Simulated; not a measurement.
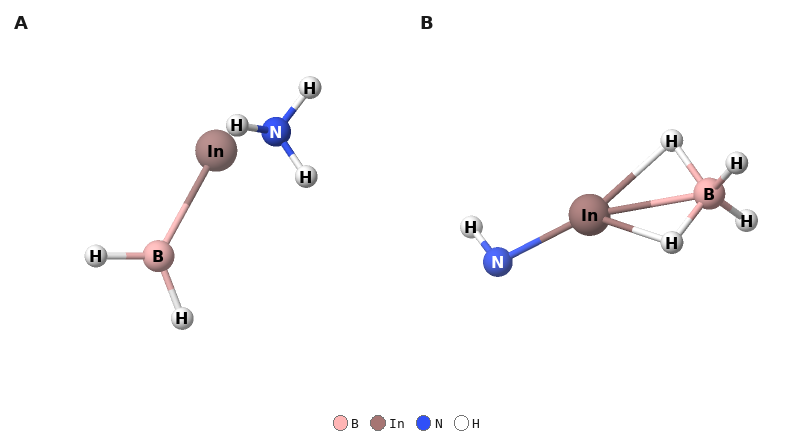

2 stationary structures of one formula. Geometries: PBE-D4/def2-SVP. Electronic energies: PBE-D4/def2-SVP, without zero-point energy. No frequency run is at hand to confirm each as a minimum. Each is one conformer, not always the lowest.

Which is lowest in energy, and by how much?

Answer. A is lowest; B lies 25.4 kcal/mol above it (C1).

Timing: of two timed runs behind this (inputs of 8 atoms), the shorter needed 19 s of wall time and the longer 34 s, on 2 threads of Arm Neoverse V1. The hosts were shared with other jobs. The program was a development build.
